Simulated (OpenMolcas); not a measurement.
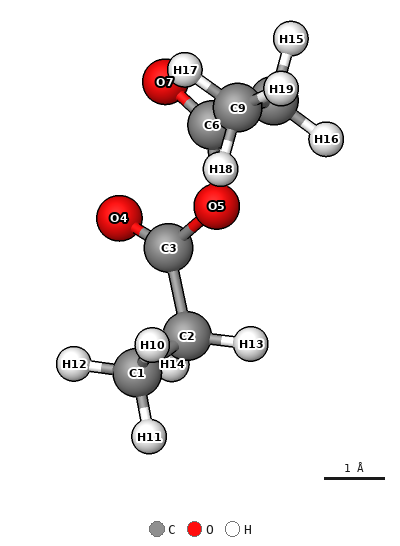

Fig. 1: The input geometry (ball-and-stick view, seen at an oblique angle; atoms are numbered from 1 in the order of the input). Bond lengths as drawn: C–C 1.51 to 1.53 Å, C–H 1.09 Å and C–O 1.19 to 1.38 Å.

## Excited-state calculation, with input and output: C₆H₁₀O₃ (part 1 of 2)

System: C₆H₁₀O₃ (propionic anhydride), SMILES CCC(=O)OC(=O)CC.
Method: CASSCF/ANO-RCC-VDZ, DKH2 (OpenMolcas 26.06).

The geometry comes from this level: GFN2-xTB.

The input
```
&GATEWAY
Coord
19
bohr
C      3.52322428    -1.01854348    -3.79833061
C      2.86000600     1.70791557    -3.09359505
C      0.07764885     1.87268079    -2.49572350
O     -1.56059253     2.39392395    -3.94342379
O     -0.28706830     1.27227701     0.01001555
C     -2.62658703     1.12941372     1.13383567
O     -4.58492911     1.44101066     0.07473867
C     -2.29875734     0.44058965     3.88179982
C     -2.24508912    -2.44037342     4.13912382
H      3.14314367    -2.28346946    -2.22426434
H      5.51539246    -1.15044637    -4.28056982
H      2.41251886    -1.62571249    -5.41659758
H      3.95062364     2.29512907    -1.44841838
H      3.25580914     2.95728910    -4.68257126
H     -3.89563261     1.20547519     4.93426388
H     -0.54000814     1.24574526     4.58812275
H     -3.98358047    -3.25235094     3.40479515
H     -0.65726564    -3.22857819     3.09983115
H     -2.05883772    -2.96197562     6.11693008
Basis=ANO-RCC-VDZ
Group=NoSym
RICD
&SEWARD
&RASSCF
FileOrb=$CurrDir/step1.ScfOrb
Spin=1
Nactel=4 0 0
Inactive=33
Ras2=4
CIRoot=3 3 1
OrbListing=Nothing
OrbAppear=Compact
```

Run on 1 thread of Intel Xeon (Sapphire Rapids), 16 GiB of memory available, shared host.

Run as:
```bash
export MOLCAS_MEM=1860
pymolcas step2.input > step2.log
```

What the program printed
```
--- Start Module: gateway ---

                                              &GATEWAY

                       available to each process: 1.9 GB of memory, 1 thread

++    Symmetry information:
      ---------------------

                    Character Table for C1

                             E
                    a        1  x, y, xy, Rz, z, xz, Ry, yz, Rx, I
--

++    Basis set information:
      ----------------------

      Basis set label: C.ANO-RCC...3S2P.

      Electronic valence basis set:
      ------------------
      Associated Effective Charge   6.000000 au
      Associated Actual Charge      6.000000 au
      Nuclear Model: Point charge

      Shell  nPrim  nBasis  Cartesian Spherical Contaminant
         s      14       3        X
         p       9       2        X

      Basis set label: O.ANO-RCC...3S2P.

      Electronic valence basis set:
      ------------------
      Associated Effective Charge   8.000000 au
      Associated Actual Charge      8.000000 au
      Nuclear Model: Point charge

      Shell  nPrim  nBasis  Cartesian Spherical Contaminant
         s      14       3        X
         p       9       2        X

      Basis set label: C.ANO-RCC...3S2P.

      Electronic valence basis set:
      ------------------
      Associated Effective Charge   6.000000 au
      Associated Actual Charge      6.000000 au
      Nuclear Model: Point charge

      Shell  nPrim  nBasis  Cartesian Spherical Contaminant
         s      14       3        X
         p       9       2        X

      Basis set label: O.ANO-RCC...3S2P.

      Electronic valence basis set:
      ------------------
      Associated Effective Charge   8.000000 au
      Associated Actual Charge      8.000000 au
      Nuclear Model: Point charge

      Shell  nPrim  nBasis  Cartesian Spherical Contaminant
         s      14       3        X
         p       9       2        X

      Basis set label: C.ANO-RCC...3S2P.

      Electronic valence basis set:
      ------------------
      Associated Effective Charge   6.000000 au
      Associated Actual Charge      6.000000 au
      Nuclear Model: Point charge

      Shell  nPrim  nBasis  Cartesian Spherical Contaminant
         s      14       3        X
         p       9       2        X

      Basis set label: H.ANO-RCC...2S.

      Electronic valence basis set:
      ------------------
      Associated Effective Charge   1.000000 au
      Associated Actual Charge      1.000000 au
      Nuclear Model: Point charge

      Shell  nPrim  nBasis  Cartesian Spherical Contaminant
         s       8       2        X
--

++    Molecular structure info:
      -------------------------

                    ************************************************
                    **** Cartesian Coordinates / bohr, angstrom ****
                    ************************************************

     Center  Label                x              y              z                     x              y              z
        1      C1               3.523224      -1.018543      -3.798331              1.864410      -0.538990      -2.009990
        2      C2               2.860006       1.707916      -3.093595              1.513450       0.903790      -1.637060
        3      C3               0.077649       1.872681      -2.495723              0.041090       0.990980      -1.320680
        4      O4              -1.560593       2.393924      -3.943424             -0.825830       1.266810      -2.086770
        5      O5              -0.287068       1.272277       0.010016             -0.151910       0.673260       0.005300
        6      C6              -2.626587       1.129414       1.133836             -1.389930       0.597660       0.600000
        7      O7              -4.584929       1.441011       0.074739             -2.426240       0.762550       0.039550
        8      C8              -2.298757       0.440590       3.881800             -1.216450       0.233150       2.054160
        9      C9              -2.245089      -2.440373       4.139124             -1.188050      -1.291390       2.190330
       10      H10              3.143144      -2.283469      -2.224264              1.663280      -1.208360      -1.177030
       11      H11              5.515392      -1.150446      -4.280570              2.918620      -0.608790      -2.265180
       12      H12              2.412519      -1.625712      -5.416598              1.276650      -0.860290      -2.866340
       13      H13              3.950624       2.295129      -1.448418              2.090580       1.214530      -0.766470
       14      H14              3.255809       2.957289      -4.682571              1.722900       1.564930      -2.477910
       15      H15             -3.895633       1.205475       4.934264             -2.061480       0.637910       2.611100
       16      H16             -0.540008       1.245745       4.588123             -0.285760       0.659220       2.427930
       17      H17             -3.983580      -3.252351       3.404795             -2.108020      -1.721070       1.801740
       18      H18             -0.657266      -3.228578       3.099831             -0.347810      -1.708490       1.640360
       19      H19             -2.058838      -2.961976       6.116930             -1.089490      -1.567410       3.236940

                    *************************************************
                    **** InterNuclear Distances / bohr, angstrom ****
                    *************************************************

     Atom centers         bohr        angstrom
   19 H19       9 C9      2.053893        1.086873
   11 H11       1 C1      2.053944        1.086901
   17 H17       9 C9      2.054482        1.087185
   12 H12       1 C1      2.054534        1.087212
   10 H10       1 C1      2.054795        1.087351
   18 H18       9 C9      2.054892        1.087402
   16 H16       8 C8      2.059215        1.089690
   13 H13       2 C2      2.059338        1.089755
   14 H14       2 C2      2.059718        1.089956
   15 H15       8 C8      2.059792        1.089995
    4 O4        3 C3      2.247524        1.189339
    7 O7        6 C6      2.248084        1.189635
    6 C6        5 O5      2.599371        1.375528
    5 O5        3 C3      2.602351        1.377105
    3 C3        2 C2      2.850633        1.508490
    8 C8        6 C6      2.851887        1.509153
    9 C9        8 C8      2.892930        1.530873
    2 C2        1 C1      2.893111        1.530968
   19 H19      18 H18     3.337419        1.766086
   11 H11      10 H10     3.337619        1.766192
   12 H12      11 H11     3.338302        1.766553
   19 H19      17 H17     3.338357        1.766583
   12 H12      10 H10     3.340277        1.767598
   18 H18      17 H17     3.340350        1.767637
   14 H14      13 H13     3.373569        1.785216
   16 H16      15 H15     3.373670        1.785269
   14 H14       3 C3      4.007416        2.120633
   15 H15       6 C6      4.007433        2.120642
   13 H13       3 C3      4.034259        2.134838
   16 H16       6 C6      4.037257        2.136424
   11 H11       2 C2      4.078017        2.157993
   19 H19       8 C8      4.078090        2.158032
   15 H15       9 C9      4.080288        2.159196
   14 H14       1 C1      4.081744        2.159966
   13 H13       1 C1      4.084750        2.161557
   16 H16       9 C9      4.086119        2.162281
   17 H17       8 C8      4.087049        2.162773
   12 H12       2 C2      4.087745        2.163142
   10 H10       2 C2      4.094760        2.166854
   18 H18       8 C8      4.094968        2.166964
    7 O7        5 O5      4.301659        2.276340
    5 O5        4 O4      4.302283        2.276670
    5 O5        2 C2      4.441425        2.350301
    8 C8        5 O5      4.441769        2.350483
    8 C8        7 O7      4.552048        2.408840
    4 O4        2 C2      4.553516        2.409617
   16 H16       5 O5      4.585166        2.426365
    6 C6        3 C3      4.586833        2.427248
   13 H13       5 O5      4.596878        2.432563
    9 C9        6 C6      4.681952        2.477582
    3 C3        1 C1      4.682729        2.477994
   19 H19      15 H15     4.705333        2.489955
   14 H14      11 H11     4.705402        2.489992
   13 H13      10 H10     4.713547        2.494302
   17 H17      15 H15     4.713727        2.494397
   18 H18      16 H16     4.716814        2.496030
   14 H14      12 H12     4.717397        2.496339
   13 H13      11 H11     4.726687        2.501255
   19 H19      16 H16     4.727474        2.501671
   14 H14       4 O4      4.905247        2.595745
   15 H15       7 O7      4.913816        2.600280
   17 H17       6 C6      5.118452        2.708568
    7 O7        4 O4      5.118621        2.708658
   12 H12       3 C3      5.120730        2.709774
   18 H18       6 C6      5.170634        2.736182
   10 H10       3 C3      5.171512        2.736646
    6 C6        4 O4      5.339840        2.825722
    7 O7        3 C3      5.341652        2.826681
   10 H10       5 O5      5.422333        2.869375
   18 H18       5 O5      5.471901        2.895605
--

            Nuclear Potential Energy            462.09733591 au

--- Stop Module: gateway /rc=_RC_ALL_IS_WELL_ ---

--- Start Module: seward ---

                                              &SEWARD

                       available to each process: 1.9 GB of memory, 1 thread

               SEWARD will generate:
                  Multipole Moment integrals up to order  2
                  Kinetic Energy integrals
                  Nuclear Attraction integrals (point charge)
                  One-Electron Hamiltonian integrals
                  Velocity integrals
                  Relativistic Douglas-Kroll-Hess integrals:
                    - Parametrization         : EXP
                    - DKH order of Hamiltonian: 2
                    - DKH order of Properties : 0
                         - multipole moment operators
                         - electric potential operators
                         - contact operators
                  Orbital angular momentum around ( -0.8012   0.7315  -0.4643 )
                  Velocity quadrupole around ( -0.8012   0.7315  -0.4643 )
                  Atomic mean-field integrals
                  RI decomposed two-electron repulsion integrals stored Cholesky style
                   - acCD auxiliary basis
                   - CD Threshold:   1.00E-04

                   Integrals are discarded if absolute value <: 1.00E-14
                   Integral cutoff threshold is set to       <: 1.00E-16

            Nuclear Potential Energy            462.09733591 au

      Basis set specifications :
      Symmetry species         a
      Basis functions          101

--- Stop Module: seward /rc=_RC_ALL_IS_WELL_ ---
--- Module seward spent 2 seconds ---

--- Start Module: rasscf ---

                                              &RASSCF

                       available to each process: 1.9 GB of memory, 1 thread

      Header of the ONEINT file:
      --------------------------

      OrdInt status: non-squared

      Cartesian coordinates in angstrom:
      -----------------------------------------------------
      No.  Label        X            Y            Z
      -----------------------------------------------------
       1   C1         1.86441000  -0.53899000  -2.00999000
       2   C2         1.51345000   0.90379000  -1.63706000
       3   C3         0.04109000   0.99098000  -1.32068000
       4   O4        -0.82583000   1.26681000  -2.08677000
       5   O5        -0.15191000   0.67326000   0.00530000
       6   C6        -1.38993000   0.59766000   0.60000000
       7   O7        -2.42624000   0.76255000   0.03955000
       8   C8        -1.21645000   0.23315000   2.05416000
       9   C9        -1.18805000  -1.29139000   2.19033000
      10   H10        1.66328000  -1.20836000  -1.17703000
      11   H11        2.91862000  -0.60879000  -2.26518000
      12   H12        1.27665000  -0.86029000  -2.86634000
      13   H13        2.09058000   1.21453000  -0.76647000
      14   H14        1.72290000   1.56493000  -2.47791000
      15   H15       -2.06148000   0.63791000   2.61110000
      16   H16       -0.28576000   0.65922000   2.42793000
      17   H17       -2.10802000  -1.72107000   1.80174000
      18   H18       -0.34781000  -1.70849000   1.64036000
      19   H19       -1.08949000  -1.56741000   3.23694000
      -----------------------------------------------------
      Nuclear repulsion energy =  462.09733591

++    Wave function specifications:
      -----------------------------

      Number of closed shell electrons          66
      Number of electrons in active shells       4
      Max number of holes in RAS1 space          0
      Max nr of electrons in RAS3 space          0
      Number of inactive orbitals               33
      Number of active orbitals                  4
      Number of secondary orbitals              64
      Spin quantum number                      0.0
      State symmetry                             1
--

++    Orbital specifications:
      -----------------------

      Symmetry species                           1
                                                 a
      Frozen orbitals                            0
      Inactive orbitals                         33
      Active orbitals                            4
      RAS1 orbitals                              0
      RAS2 orbitals                              4
      RAS3 orbitals                              0
      Secondary orbitals                        64
      Deleted orbitals                           0
      Number of basis functions                101
--

++    CI expansion specifications:
      ----------------------------

      Number of CSFs                            20
      Number of spin combinations               21
      Number of determinants                    36
      Number of root(s) required                 3
      Root chosen for geometry opt.              3
      CI roots used                              1     2     3
      weights                                0.333 0.333 0.333
      highest root included in the CI            3
      max. size of the explicit Hamiltonian     20
--

++    Optimization specifications:
      ----------------------------

      RASSCF algorithm: LK RI/DF
      Maximum number of macro iterations       200
      Maximum number of SX iterations          100
      Threshold for RASSCF energy            1.000E-08
      Threshold for max MO rotation          1.000E-01
      Threshold for max BLB element          1.000E-04
      Level shift parameter                  5.000E-01
      Make Quasi-Newton update
--

      The MO-coefficients are taken from the file:
      step1.ScfOrb
      Title: SCF orbitals

      Total molecular charge    0.00

      ************************************************************************************************************************
      *                                            Wave function control section                                             *
      ************************************************************************************************************************

                                         RASSCF iterations: Energy and convergence statistics
                                         ----------------------------------------------------
```

Time and hardware: the OpenMolcas run behind this (19 atoms in its input) took 14 s on one thread of Intel Xeon Platinum 8488C (Sapphire Rapids). The machine was shared with other jobs.
